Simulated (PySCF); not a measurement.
# NMR shielding calculation, with input and output: C₃H₅F₂N

The run: NMR shielding calculation of C₃H₅F₂N. Method and program: GIAO KT2/6-311+G(2d,p) NMR shielding, non-relativistic, gas phase (PySCF 2.14.0).

The run did not end well. The geometry comes from this level: GFN2-xTB, altered.

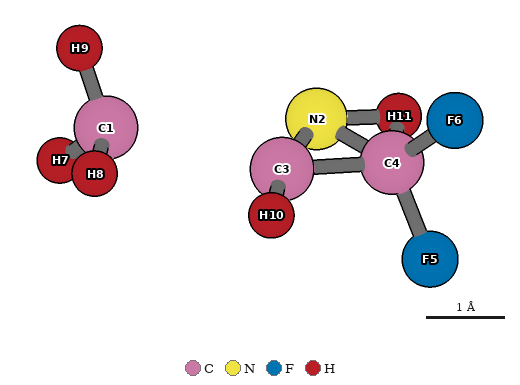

Figure 1. The structure (ball-and-stick view, seen at a tilt; atoms are numbered from 1 in the order of the input). Sticks are drawn by distance; a stretched bond gets none, so the picture shows separate pieces. Bond lengths as drawn: C–C 1.50 Å, C–F 1.36 Å, C–H 1.09 to 1.10 Å, C–N 1.25 to 1.32 Å and H–N 1.12 Å.

Input:
```
{"job": {"kind": "nmr", "xc": "KT2", "basis": "6-311+G(2d,p)", "pop": true, "scf": {"max_cycle": 56}}, "charge": 0, "multiplicity": 1}
C      1.904984    -0.046899     0.170630
N     -0.832078     0.231355     0.904756
C     -0.377935    -0.045270    -0.305722
C     -1.808001     0.107118     0.129152
F     -2.506918    -1.023406    -0.143908
F     -2.413875     1.098039    -0.572441
H      2.332539    -0.838900     0.785826
H      2.059603    -0.274057    -0.891020
H      2.414595     0.881125     0.430741
H     -0.233387    -0.275208    -1.368463
H     -1.902634     0.327903     1.201548
```

The first line tells a small driver script what to run in PySCF; the rest is the geometry in Å.

Launch command:
```bash
OMP_NUM_THREADS=1 python <driver script> task.json out
```

The program's output:
```
final grid: 94688 points
cycle   1  E = -376.6035645165  dE =  1.569e+00  |g| = 1.122e+00  |ddm| = 2.833e+00
cycle   2  E = -369.6920413024  dE =  6.912e+00  |g| = 3.838e+00  |ddm| = 7.532e+00
cycle   3  E = -376.7317928332  dE = -7.040e+00  |g| = 8.403e-01  |ddm| = 7.479e+00
cycle   4  E = -376.4258548796  dE =  3.059e-01  |g| = 1.008e+00  |ddm| = 2.454e+00
cycle   5  E = -376.7406364040  dE = -3.148e-01  |g| = 7.062e-01  |ddm| = 3.332e+00
cycle   6  E = -376.6377878726  dE =  1.028e-01  |g| = 7.285e-01  |ddm| = 3.498e+00
cycle   7  E = -376.8533751426  dE = -2.156e-01  |g| = 3.672e-01  |ddm| = 1.985e+00
cycle   8  E = -376.6406459058  dE =  2.127e-01  |g| = 6.914e-01  |ddm| = 2.003e+00
cycle   9  E = -376.8713982959  dE = -2.308e-01  |g| = 3.016e-01  |ddm| = 1.995e+00
cycle  10  E = -376.6459201569  dE =  2.255e-01  |g| = 6.886e-01  |ddm| = 1.996e+00
cycle  11  E = -376.6413570460  dE =  4.563e-03  |g| = 6.949e-01  |ddm| = 3.835e-02
cycle  12  E = -376.6469502489  dE = -5.593e-03  |g| = 6.882e-01  |ddm| = 3.263e-02
cycle  13  E = -376.6354594130  dE =  1.149e-02  |g| = 7.020e-01  |ddm| = 5.736e-02
cycle  14  E = -376.6142261690  dE =  2.123e-02  |g| = 7.062e-01  |ddm| = 1.898e-01
cycle  15  E = -376.6228630102  dE = -8.637e-03  |g| = 6.972e-01  |ddm| = 5.872e-02
cycle  16  E = -376.6367833032  dE = -1.392e-02  |g| = 6.706e-01  |ddm| = 1.175e-01
cycle  17  E = -376.6402570268  dE = -3.474e-03  |g| = 6.636e-01  |ddm| = 2.180e-02
cycle  18  E = -376.4054844602  dE =  2.348e-01  |g| = 1.274e+00  |ddm| = 2.334e+00
cycle  19  E = -376.7283552293  dE = -3.229e-01  |g| = 6.870e-01  |ddm| = 6.634e-01
cycle  20  E = -376.8673353121  dE = -1.390e-01  |g| = 3.658e-01  |ddm| = 9.812e-01
cycle  21  E = -376.6081159874  dE =  2.592e-01  |g| = 7.330e-01  |ddm| = 2.040e+00
cycle  22  E = -376.6219793405  dE = -1.386e-02  |g| = 7.218e-01  |ddm| = 1.242e-01
cycle  23  E = -376.6106260526  dE =  1.135e-02  |g| = 7.388e-01  |ddm| = 9.664e-02
cycle  24  E = -376.6062940433  dE =  4.332e-03  |g| = 7.400e-01  |ddm| = 5.580e-02
cycle  25  E = -376.6049509188  dE =  1.343e-03  |g| = 7.352e-01  |ddm| = 8.514e-02
cycle  26  E = -376.6299246790  dE = -2.497e-02  |g| = 7.098e-01  |ddm| = 1.251e-01
cycle  27  E = -376.8549689891  dE = -2.250e-01  |g| = 3.556e-01  |ddm| = 2.011e+00
cycle  28  E = -376.6662670260  dE =  1.887e-01  |g| = 6.505e-01  |ddm| = 1.997e+00
cycle  29  E = -376.6449420570  dE =  2.132e-02  |g| = 6.572e-01  |ddm| = 2.531e-01
cycle  30  E = -376.8743567001  dE = -2.294e-01  |g| = 3.313e-01  |ddm| = 2.037e+00
cycle  31  E = -376.6571389340  dE =  2.172e-01  |g| = 6.651e-01  |ddm| = 2.066e+00
cycle  32  E = -376.6600793232  dE = -2.940e-03  |g| = 6.643e-01  |ddm| = 5.165e-02
cycle  33  E = -376.6420116166  dE =  1.807e-02  |g| = 6.826e-01  |ddm| = 1.595e-01
cycle  34  E = -376.6413065449  dE =  7.051e-04  |g| = 6.856e-01  |ddm| = 3.872e-02
cycle  35  E = -376.6437937165  dE = -2.487e-03  |g| = 6.836e-01  |ddm| = 1.704e-02
cycle  36  E = -376.6468264151  dE = -3.033e-03  |g| = 6.827e-01  |ddm| = 4.860e-02
cycle  37  E = -376.6674927313  dE = -2.067e-02  |g| = 6.587e-01  |ddm| = 2.007e-01
cycle  38  E = -376.6602110205  dE =  7.282e-03  |g| = 6.687e-01  |ddm| = 6.614e-02
cycle  39  E = -376.2793369235  dE =  3.809e-01  |g| = 1.436e+00  |ddm| = 2.511e+00
cycle  40  E = -376.7268512863  dE = -4.475e-01  |g| = 6.940e-01  |ddm| = 1.009e+00
cycle  41  E = -376.8394801853  dE = -1.126e-01  |g| = 4.463e-01  |ddm| = 7.023e-01
cycle  42  E = -376.6333615577  dE =  2.061e-01  |g| = 6.761e-01  |ddm| = 2.036e+00
cycle  43  E = -376.6375917901  dE = -4.230e-03  |g| = 6.884e-01  |ddm| = 1.792e-01
cycle  44  E = -376.6432414812  dE = -5.650e-03  |g| = 6.708e-01  |ddm| = 6.997e-02
cycle  45  E = -376.6568276645  dE = -1.359e-02  |g| = 6.609e-01  |ddm| = 1.371e-01
cycle  46  E = -376.6347560087  dE =  2.207e-02  |g| = 6.740e-01  |ddm| = 1.765e-01
cycle  47  E = -376.6252254356  dE =  9.531e-03  |g| = 6.892e-01  |ddm| = 4.796e-02
cycle  48  E = -376.8386317381  dE = -2.134e-01  |g| = 4.168e-01  |ddm| = 2.008e+00
cycle  49  E = -376.8609698953  dE = -2.234e-02  |g| = 3.464e-01  |ddm| = 3.162e-01
cycle  50  E = -376.8754077222  dE = -1.444e-02  |g| = 2.925e-01  |ddm| = 1.830e-01
cycle  51  E = -376.6179898923  dE =  2.574e-01  |g| = 7.297e-01  |ddm| = 2.015e+00
cycle  52  E = -376.6069944881  dE =  1.100e-02  |g| = 7.280e-01  |ddm| = 1.642e-01
cycle  53  E = -376.6066826805  dE =  3.118e-04  |g| = 7.333e-01  |ddm| = 4.977e-02
cycle  54  E = -376.6094458743  dE = -2.763e-03  |g| = 7.383e-01  |ddm| = 8.742e-02
cycle  55  E = -376.6039100843  dE =  5.536e-03  |g| = 7.402e-01  |ddm| = 7.968e-02
cycle  56  E = -376.5960219216  dE =  7.888e-03  |g| = 7.509e-01  |ddm| = 3.676e-02
SCF not converged, last energy = -376.5960219216
```

Outcome:

- outcome: not converged
- total energy: −376.596022 hartree
- HOMO: −4.33 eV
- LUMO: −3.55 eV
- dipole moment: 9.22 D
- hardware: 1 CPU thread, shared host
- wall time: 68 s
- peak memory: 0.48 GiB

Diagnosis:

Some settings of this run were drawn to be unusual or wrong. The run did not converge. At least one of its steps failed, so the values that rest on that step are not results.

Hardware used: one thread of Arm Neoverse V1. The machine was shared with other jobs.
